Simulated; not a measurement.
# GaBi: how the settings move a single-point run

How sensitive is a single-point run of GaBi to its settings? A reference run comes first, then five runs with altered input. The cell is built on a prototype (zincblende) and needn't be the phase found in nature.

Method: reference: DFT, HSE06, plane waves, PAW.

6 further runs of the same task are left out: 1 for a known fault of the program, 5 that didn't finish.

## 1. The structure to begin with

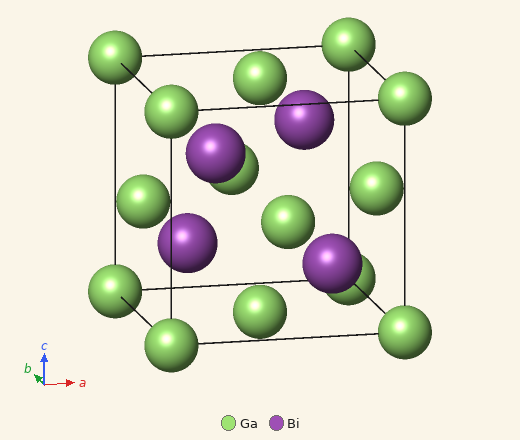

The starting structure, seen slightly off an axis (gallium green, bismuth purple). Atoms on the faces are drawn again on the opposite ones. The cell drawn here is the conventional one.

Coordinates:

```
CELL_PARAMETERS angstrom
0.00000 3.17891 3.17891
3.17891 0.00000 3.17891
3.17891 3.17891 0.00000
ATOMIC_POSITIONS crystal
Ga 0.00000 0.00000 0.00000
Bi 0.25000 0.25000 0.25000
```

## 2. Baseline

input.yaml

```yaml
crystal:
  lattice:
    - [0.0, 3.1789070366, 3.1789070366]
    - [3.1789070366, 0.0, 3.1789070366]
    - [3.1789070366, 3.1789070366, 0.0]
  atoms:
    - { symbol: Ga, position: [0.0, 0.0, 0.0] }
    - { symbol: Bi, position: [0.25, 0.25, 0.25] }
kpoints:
  mp_grid: { grid: [4, 4, 4] }
hamiltonian:
  xc: hse06
scf:
  occupations: { method: fermi_dirac, width: 0.02 }
  n_extra_bands: 4
output:
  forces: true
  stress: true
  eigenvalues: true
```

Started as:

```
$ dft run input.yaml --threads 4 --pin off --max-ram 3686MiB --backend cpu --events-out ev --progress --plain --runs-dir out
```

The program printed (excerpt; [...] marks lines left out):

```text
Warning: output.stress: scf.convergence.dr2_threshold = 1e-7 eV (the SCF's general default) is looser than the 2e-10 eV advised for a printed stress (1e-10 eV for each atom of the cell: 2). What an SCF threshold leaves in a stress goes as its square root, and in the free energy as the [...]
Warning: output.stress: scf.exx.energy_threshold = 1e-6 eV is looser than the 2e-8 eV advised for a stress under a hybrid functional (1e-8 eV for each atom of the cell: 2). Every SCF of the exchange loop can meet its threshold on dr2 while the loop round them stops early: no threshold on [...]
Warning: RAYON_NUM_THREADS=4 ignored (pool sized by the plan → 4); use --threads N
scf.n_extra_bands = 4 over 14 filled bands (N_el = 28.0): the run solves 18 bands
[...]
Pseudopotentials: kind: paw
Pseudopotential: Ga, paw, valence charge 13, recommended cutoff 420 eV (normal), Ga.paw
Pseudopotential: Bi, paw, valence charge 15, recommended cutoff 420 eV (normal), Bi.paw
Functional definition: HSE06
[...]
Crystal: 2 atoms, lattice volume = 64.249 Å³
Basis set: ecut = 420 eV, 1243 PW (Γ), exchange–correlation on 64×64×64 points (8 copies of the dense FFT grid, shifted against one another)
Bands: 18, of which v1, the nominal top of the filled ones, is band 14 counted from 1 (13 counted from 0)
Symmetry: 24 space group operations
Space group: F-43m (ITA 216), of the structure as read, at distance tolerance 4.0e-5 Å
k-points: 8 of 64 (time reversal used)
[...]
SCF iter   1: F=—  HF=-16179.348992 eV  |F-HF|=—  |Δ(HF+E_count)|=         —  Δρ=6.79e-4  dr2=1.05e-4  ethr=1.77e-3  ⟨swp⟩=6.6  Hψ=576  notcnv=0
[...]
Frozen-core exchange: fock
[...]
SCF 2 stopped early in 5 iterations: F = -16183.641310 eV  dr2 = 4.00e-6
hybrid outer 1: dexx = +1.579e-2 eV, tail = 5.53e-5 eV
[...]
Frozen-core exchange: fock
[...]
SCF iter   4: F=-16183.641230 eV  HF=-16183.641230 eV  |F-HF|=5.10e-9  |Δ(HF+E_count)|=   3.93e-8  Δρ=2.99e-6  dr2=5.18e-9  ethr=3.76e-10  ⟨swp⟩=3.6  Hψ=382  notcnv=0
[...]
hybrid outer 2: dexx = +1.224e-6 eV, tail = 3.54e-8 eV, Δε = 5.15e-3 eV (about 1.70e-4 eV left of the loop's levels)
hybrid SCF converged: 2 outer / 9 inner (+7 warm-up), last move |dexx| = 1.22e-6 eV, tail = 3.54e-8 eV
Stability not checked: this state was not tested for a lower state beside it, because the functional holds exact exchange (a hybrid, or Hartree-Fock), whose exchange loop this test does not read (fock_operator; see scf.lower_state_search)
Free energy (F): -16183.641230 eV
Frozen-core exchange: fock
[...]
E sigma→0 (E₀):  -16183.640553 eV
Entropy (-TS):   -0.001356 eV (-0.678 meV/atom)
Fermi energy:    7.404575 eV
[...]
--- Forces (eV/Å), atoms counted from 1 ---
  atom   1  Ga     0.00000000    -0.00000000     0.00000000
  atom   2  Bi    -0.00000000     0.00000000     0.00000000
[...]
--- Stress (GPa, compression-positive) ---
        0.456482      -0.000000      -0.000000
       -0.000000       0.456482       0.000000
        0.000000       0.000000       0.456482
  P = ⅓ Tr σ = 0.4565 GPa (4.565 kbar)
--- Band table (eV; the first three rows and the last of 8) ---
  k-point 0: bands = ["-17.1118", "-17.1118", "-17.1118", "-17.0689", "-17.0689", "-10.5692", "-10.5692", "-10.5692", "-10.5308", "-10.5308", "-5.9784", "6.0125", "7.3919", "7.3919", "7.3919", "10.6578", "10.6578", "10.6578"]
[...]
```

Wall time 5.2 s (4 threads of an x86-64 CPU, shared host); peak memory 0.94 GiB.

## 3. Changed: exchange pbe, correlation pbe, coeff 0.2, omega 0.5

Edit input.yaml of step 2 so:

```diff
@@ -11,3 +11,3 @@
 hamiltonian:
-  xc: hse06
+  xc: { exchange: pbe, correlation: pbe, exx: { coeff: 0.2, omega: 0.5 } }
 scf:
```

Started as:

```
$ dft run input.yaml --threads 4 --pin off --max-ram 3686MiB --backend cpu --events-out ev --progress --plain --runs-dir out
```

The program printed (excerpt; [...] marks lines left out):

```text
Warning: output.stress: scf.convergence.dr2_threshold = 1e-7 eV (the SCF's general default) is looser than the 2e-10 eV advised for a printed stress (1e-10 eV for each atom of the cell: 2). What an SCF threshold leaves in a stress goes as its square root, and in the free energy as the [...]
Warning: output.stress: scf.exx.energy_threshold = 1e-6 eV is looser than the 2e-8 eV advised for a stress under a hybrid functional (1e-8 eV for each atom of the cell: 2). Every SCF of the exchange loop can meet its threshold on dr2 while the loop round them stops early: no threshold on [...]
Warning: RAYON_NUM_THREADS=4 ignored (pool sized by the plan → 4); use --threads N
scf.n_extra_bands = 4 over 14 filled bands (N_el = 28.0): the run solves 18 bands
[...]
[... 3 set-up lines as earlier in the session ...]
Functional definition: unnamed
[...]
Crystal: 2 atoms, lattice volume = 64.249 Å³
Basis set: ecut = 420 eV, 1243 PW (Γ), exchange–correlation on 64×64×64 points (8 copies of the dense FFT grid, shifted against one another)
[...]
hybrid outer 2: dexx = +9.366e-8 eV, tail = 1.40e-8 eV, Δε = 1.08e-3 eV (about 5.00e-5 eV left of the loop's levels)
hybrid SCF converged: 2 outer / 11 inner (+7 warm-up), last move |dexx| = 9.37e-8 eV, tail = 1.40e-8 eV
Stability not checked: this state was not tested for a lower state beside it, because the functional holds exact exchange (a hybrid, or Hartree-Fock), whose exchange loop this test does not read (fock_operator; see scf.lower_state_search)
Free energy (F): -16182.647481 eV
Frozen-core exchange: fock
[...]
E sigma→0 (E₀):  -16182.646614 eV
Entropy (-TS):   -0.001734 eV (-0.867 meV/atom)
Fermi energy:    7.368969 eV
[...]
--- Forces (eV/Å), atoms counted from 1 ---
  atom   1  Ga     0.00000000    -0.00000000    -0.00000000
  atom   2  Bi    -0.00000000    -0.00000000     0.00000000
[...]
--- Stress (GPa, compression-positive) ---
        1.659772      -0.000000      -0.000000
       -0.000000       1.659772       0.000000
        0.000000       0.000000       1.659772
  P = ⅓ Tr σ = 1.6598 GPa (16.598 kbar)
--- Band table (eV; the first three rows and the last of 8) ---
  k-point 0: bands = ["-16.2924", "-16.2924", "-16.2924", "-16.2524", "-16.2524", "-9.4329", "-9.4329", "-9.4329", "-9.3961", "-9.3961", "-5.2149", "5.9370", "7.5752", "7.5752", "7.5752", "10.4433", "10.4433", "10.4433"]
[...]
```

Run time: 5.2 s. Hardware: 4 threads of an x86-64 CPU, shared host; peak memory 0.96 GiB.

A change of functional puts the total energy on another scale; the pressure goes from 0.5 to 1.7 GPa. At this fixed cell a higher pressure means that this functional prefers a larger volume than the reference.

## 4. Variant: exchange pbe, correlation pbe, coeff 0.2, omega 0.3

Edit input.yaml of step 2 so:

```diff
@@ -11,3 +11,3 @@
 hamiltonian:
-  xc: hse06
+  xc: { exchange: pbe, correlation: pbe, exx: { coeff: 0.2, omega: 0.3 } }
 scf:
```

Started as:

```
$ dft run input.yaml --threads 4 --pin off --max-ram 3686MiB --backend cpu --events-out ev --progress --plain --runs-dir out
```

The program printed (excerpt; [...] marks lines left out):

```text
Warning: output.stress: scf.convergence.dr2_threshold = 1e-7 eV (the SCF's general default) is looser than the 2e-10 eV advised for a printed stress (1e-10 eV for each atom of the cell: 2). What an SCF threshold leaves in a stress goes as its square root, and in the free energy as the [...]
Warning: output.stress: scf.exx.energy_threshold = 1e-6 eV is looser than the 2e-8 eV advised for a stress under a hybrid functional (1e-8 eV for each atom of the cell: 2). Every SCF of the exchange loop can meet its threshold on dr2 while the loop round them stops early: no threshold on [...]
Warning: RAYON_NUM_THREADS=4 ignored (pool sized by the plan → 4); use --threads N
scf.n_extra_bands = 4 over 14 filled bands (N_el = 28.0): the run solves 18 bands
[...]
[... 4 set-up lines as earlier in the session ...]
[...]
Crystal: 2 atoms, lattice volume = 64.249 Å³
Basis set: ecut = 420 eV, 1243 PW (Γ), exchange–correlation on 64×64×64 points (8 copies of the dense FFT grid, shifted against one another)
[...]
hybrid outer 2: dexx = +5.869e-7 eV, tail = 7.12e-9 eV, Δε = 3.60e-3 eV (about 7.40e-5 eV left of the loop's levels)
hybrid SCF converged: 2 outer / 10 inner (+7 warm-up), last move |dexx| = 5.87e-7 eV, tail = 7.12e-9 eV
Stability not checked: this state was not tested for a lower state beside it, because the functional holds exact exchange (a hybrid, or Hartree-Fock), whose exchange loop this test does not read (fock_operator; see scf.lower_state_search)
Free energy (F): -16182.753844 eV
Frozen-core exchange: fock
[...]
E sigma→0 (E₀):  -16182.752954 eV
Entropy (-TS):   -0.001780 eV (-0.890 meV/atom)
Fermi energy:    7.395627 eV
[...]
--- Forces (eV/Å), atoms counted from 1 ---
  atom   1  Ga     0.00000000    -0.00000000     0.00000000
  atom   2  Bi    -0.00000000    -0.00000000    -0.00000000
[...]
--- Stress (GPa, compression-positive) ---
        1.236292       0.000000      -0.000000
       -0.000000       1.236292       0.000000
       -0.000000       0.000000       1.236292
  P = ⅓ Tr σ = 1.2363 GPa (12.363 kbar)
--- Band table (eV; the first three rows and the last of 8) ---
  k-point 0: bands = ["-16.5790", "-16.5790", "-16.5790", "-16.5378", "-16.5378", "-9.7621", "-9.7621", "-9.7621", "-9.7244", "-9.7244", "-5.5560", "5.9472", "7.5068", "7.5068", "7.5068", "10.5229", "10.5229", "10.5229"]
[...]
```

It took 5 s on 4 threads of an x86-64 CPU, shared host; peak memory 0.95 GiB.

Total energies don't compare across a change of functional; the pressure goes from 0.5 to 1.2 GPa. At this fixed cell a higher pressure means that this functional prefers a larger volume than the reference.

## 5. Variant: exchange pbe, correlation pbe, coeff 0.75, omega 0.5

Edit input.yaml of step 2 so:

```diff
@@ -11,3 +11,3 @@
 hamiltonian:
-  xc: hse06
+  xc: { exchange: pbe, correlation: pbe, exx: { coeff: 0.75, omega: 0.5 } }
 scf:
```

Started as:

```
$ dft run input.yaml --threads 4 --pin off --max-ram 3686MiB --backend cpu --events-out ev --progress --plain --runs-dir out
```

The program printed (excerpt; [...] marks lines left out):

```text
Warning: output.stress: scf.convergence.dr2_threshold = 1e-7 eV (the SCF's general default) is looser than the 2e-10 eV advised for a printed stress (1e-10 eV for each atom of the cell: 2). What an SCF threshold leaves in a stress goes as its square root, and in the free energy as the [...]
Warning: output.stress: scf.exx.energy_threshold = 1e-6 eV is looser than the 2e-8 eV advised for a stress under a hybrid functional (1e-8 eV for each atom of the cell: 2). Every SCF of the exchange loop can meet its threshold on dr2 while the loop round them stops early: no threshold on [...]
Warning: RAYON_NUM_THREADS=4 ignored (pool sized by the plan → 4); use --threads N
scf.n_extra_bands = 4 over 14 filled bands (N_el = 28.0): the run solves 18 bands
[...]
[... 4 set-up lines as earlier in the session ...]
[...]
Crystal: 2 atoms, lattice volume = 64.249 Å³
Basis set: ecut = 420 eV, 1243 PW (Γ), exchange–correlation on 64×64×64 points (8 copies of the dense FFT grid, shifted against one another)
[...]
hybrid outer 3: dexx = +2.710e-7 eV, tail = 1.41e-8 eV, Δε = 9.49e-4 eV (about 7.45e-5 eV left of the loop's levels), ΔF = 3.70e-17 eV/Å (tail 2.74e-17)
hybrid SCF converged: 3 outer / 15 inner (+7 warm-up), last move |dexx| = 2.71e-7 eV, tail = 1.41e-8 eV
Stability not checked: this state was not tested for a lower state beside it, because the functional holds exact exchange (a hybrid, or Hartree-Fock), whose exchange loop this test does not read (fock_operator; see scf.lower_state_search)
Free energy (F): -16192.174996 eV
Frozen-core exchange: fock
[...]
E sigma→0 (E₀):  -16192.174399 eV
Entropy (-TS):   -0.001193 eV (-0.597 meV/atom)
Fermi energy:    7.222313 eV
[...]
--- Forces (eV/Å), atoms counted from 1 ---
  atom   1  Ga     0.00000000    -0.00000000    -0.00000000
  atom   2  Bi    -0.00000000    -0.00000000     0.00000000
[...]
--- Stress (GPa, compression-positive) ---
       -0.509181       0.000000      -0.000000
       -0.000000      -0.509181       0.000000
        0.000000       0.000000      -0.509181
  P = ⅓ Tr σ = -0.5092 GPa (-5.092 kbar)
--- Band table (eV; the first three rows and the last of 8) ---
  k-point 0: bands = ["-19.8940", "-19.8940", "-19.8940", "-19.8407", "-19.8407", "-15.1254", "-15.1254", "-15.1254", "-15.0850", "-15.0850", "-6.9350", "6.3740", "7.2085", "7.2085", "7.2085", "10.7041", "10.7041", "10.7041"]
[...]
```

It took 6.4 s on 4 threads of an x86-64 CPU, shared host; peak memory 0.96 GiB.

After a change of functional the difference of the totals has no physical meaning; the pressure goes from 0.5 to -0.5 GPa. At this fixed cell a lower pressure means that this functional prefers a smaller volume than the reference.

## 6. Changing settings: exchange pbe, correlation pbe, coeff 0.4, omega 0.3

Edit input.yaml of step 2 so:

```diff
@@ -11,3 +11,3 @@
 hamiltonian:
-  xc: hse06
+  xc: { exchange: pbe, correlation: pbe, exx: { coeff: 0.4, omega: 0.3 } }
 scf:
```

Started as:

```
$ dft run input.yaml --threads 4 --pin off --max-ram 3686MiB --backend cpu --events-out ev --progress --plain --runs-dir out
```

The program printed (excerpt; [...] marks lines left out):

```text
Warning: output.stress: scf.convergence.dr2_threshold = 1e-7 eV (the SCF's general default) is looser than the 2e-10 eV advised for a printed stress (1e-10 eV for each atom of the cell: 2). What an SCF threshold leaves in a stress goes as its square root, and in the free energy as the [...]
Warning: output.stress: scf.exx.energy_threshold = 1e-6 eV is looser than the 2e-8 eV advised for a stress under a hybrid functional (1e-8 eV for each atom of the cell: 2). Every SCF of the exchange loop can meet its threshold on dr2 while the loop round them stops early: no threshold on [...]
Warning: RAYON_NUM_THREADS=4 ignored (pool sized by the plan → 4); use --threads N
scf.n_extra_bands = 4 over 14 filled bands (N_el = 28.0): the run solves 18 bands
[...]
[... 4 set-up lines as earlier in the session ...]
[...]
Crystal: 2 atoms, lattice volume = 64.249 Å³
Basis set: ecut = 420 eV, 1243 PW (Γ), exchange–correlation on 64×64×64 points (8 copies of the dense FFT grid, shifted against one another)
[...]
hybrid outer 3: dexx = +1.119e-8 eV, tail = 1.38e-8 eV, Δε = 3.01e-4 eV (about 9.91e-5 eV left of the loop's levels), ΔF = 1.85e-17 eV/Å (tail 7.00e-4)
hybrid SCF converged: 3 outer / 12 inner (+7 warm-up), last move |dexx| = 1.12e-8 eV, tail = 1.38e-8 eV
Stability not checked: this state was not tested for a lower state beside it, because the functional holds exact exchange (a hybrid, or Hartree-Fock), whose exchange loop this test does not read (fock_operator; see scf.lower_state_search)
Free energy (F): -16186.277265 eV
Frozen-core exchange: fock
[...]
E sigma→0 (E₀):  -16186.276668 eV
Entropy (-TS):   -0.001194 eV (-0.597 meV/atom)
Fermi energy:    7.300802 eV
[...]
--- Forces (eV/Å), atoms counted from 1 ---
  atom   1  Ga     0.00000000    -0.00000000     0.00000000
  atom   2  Bi    -0.00000000     0.00000000    -0.00000000
[...]
--- Stress (GPa, compression-positive) ---
       -0.140310      -0.000000      -0.000000
        0.000000      -0.140310       0.000000
       -0.000000       0.000000      -0.140310
  P = ⅓ Tr σ = -0.1403 GPa (-1.403 kbar)
--- Band table (eV; the first three rows and the last of 8) ---
  k-point 0: bands = ["-18.1377", "-18.1377", "-18.1377", "-18.0905", "-18.0905", "-12.1473", "-12.1473", "-12.1473", "-12.1077", "-12.1077", "-6.5100", "6.1499", "7.2869", "7.2869", "7.2869", "10.7064", "10.7064", "10.7064"]
[...]
```

It took 5.8 s on 4 threads of an x86-64 CPU, shared host; peak memory 0.94 GiB.

A change of functional puts the total energy on another scale; the pressure goes from 0.5 to -0.1 GPa. At this fixed cell a lower pressure means that this functional prefers a smaller volume than the reference.

## 7. Variant: occupations.method cold, occupations.width 0.2

Edit input.yaml of step 2 so:

```diff
@@ -13,3 +13,3 @@
 scf:
-  occupations: { method: fermi_dirac, width: 0.02 }
+  occupations: { method: cold, width: 0.2 }
   n_extra_bands: 4
```

Started as:

```
$ dft run input.yaml --threads 4 --pin off --max-ram 3686MiB --backend cpu --events-out ev --progress --plain --runs-dir out
```

The program printed (excerpt; [...] marks lines left out):

```text
Warning: output.stress: scf.convergence.dr2_threshold = 1e-7 eV (the SCF's general default) is looser than the 2e-10 eV advised for a printed stress (1e-10 eV for each atom of the cell: 2). What an SCF threshold leaves in a stress goes as its square root, and in the free energy as the [...]
Warning: output.stress: scf.exx.energy_threshold = 1e-6 eV is looser than the 2e-8 eV advised for a stress under a hybrid functional (1e-8 eV for each atom of the cell: 2). Every SCF of the exchange loop can meet its threshold on dr2 while the loop round them stops early: no threshold on [...]
Warning: RAYON_NUM_THREADS=4 ignored (pool sized by the plan → 4); use --threads N
scf.n_extra_bands = 4 over 14 filled bands (N_el = 28.0): the run solves 18 bands
[...]
[... 4 set-up lines as earlier in the session ...]
[...]
Crystal: 2 atoms, lattice volume = 64.249 Å³
Basis set: ecut = 420 eV, 1243 PW (Γ), exchange–correlation on 64×64×64 points (8 copies of the dense FFT grid, shifted against one another)
[...]
Stability not checked: this state was not tested for a lower state beside it, because the functional holds exact exchange (a hybrid, or Hartree-Fock), whose exchange loop this test does not read (fock_operator; see scf.lower_state_search)
Free energy (F): -16183.644402 eV
Frozen-core exchange: fock
[...]
E sigma→0 (E₀):  -16183.642222 eV
Entropy (-TS):   -0.006539 eV (-3.270 meV/atom)
Fermi energy:    7.404811 eV
Step filling:    the computed levels leave a gap of 0.0000 eV = 0.0 smearing widths at the electron count; against every level under it full and every level over it empty, smearing changes F+E_penalty+E_count by -4.690 meV and its σ→0 estimate by -2.510 meV
[...]
--- Forces (eV/Å), atoms counted from 1 ---
  atom   1  Ga     0.00000000     0.00000000    -0.00000000
  atom   2  Bi    -0.00000000     0.00000000     0.00000000
[...]
--- Stress (GPa, compression-positive) ---
        0.550143      -0.000000      -0.000000
       -0.000000       0.550143       0.000000
       -0.000000       0.000000       0.550143
  P = ⅓ Tr σ = 0.5501 GPa (5.501 kbar)
--- Band table (eV; the first three rows and the last of 8) ---
  k-point 0: bands = ["-17.1293", "-17.1293", "-17.1293", "-17.0863", "-17.0863", "-10.5605", "-10.5605", "-10.5605", "-10.5221", "-10.5221", "-5.9874", "6.0018", "7.3999", "7.3999", "7.3999", "10.6543", "10.6543", "10.6543"]
[...]
```

It took 5.4 s on 4 threads of an x86-64 CPU, shared host; peak memory 0.95 GiB.

Changing the smearing moves the energy by -0.8 meV/atom (σ→0 values). Cost: 18 SCF cycles against 16.

## 8. All runs together

| run | ending | energy change | pressure (GPa) | gap (eV) | force (eV/Å) | cycles | time |
| --- | --- | --- | --- | --- | --- | --- | --- |
| reference | converged | 0 | 0.5 | 0.00 | 0.00 | 16 | 5.2 s |
| 1: exchange pbe, correlation pbe, coeff 0.2, omega 0.5 | converged | not comparable | 1.7 | 0.00 | 0.00 | 18 | 5.2 s |
| 2: exchange pbe, correlation pbe, coeff 0.2, omega 0.3 | converged | not comparable | 1.2 | 0.00 | 0.00 | 17 | 5 s |
| 3: exchange pbe, correlation pbe, coeff 0.75, omega 0.5 | converged | not comparable | -0.5 | 0.00 | 0.00 | 22 | 6.4 s |
| 4: exchange pbe, correlation pbe, coeff 0.4, omega 0.3 | converged | not comparable | -0.1 | 0.00 | 0.00 | 19 | 5.8 s |
| 5: occupations.method cold, occupations.width 0.2 | converged | -0.8 meV/atom (σ→0) | 0.6 | 0.00 | 0.00 | 18 | 5.4 s |

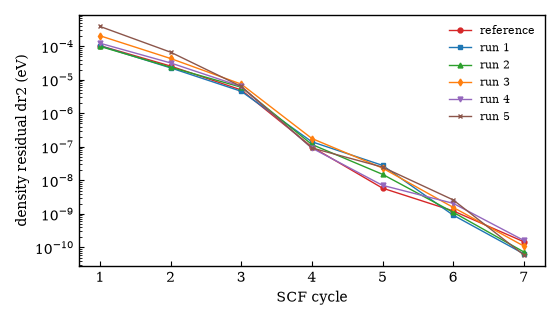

Residual by cycle in the longest SCF loop of each run; runs are numbered as in the table.

**Reading.** «occupations.method cold, occupations.width 0.2» moves the energy by -0.8 meV/atom.
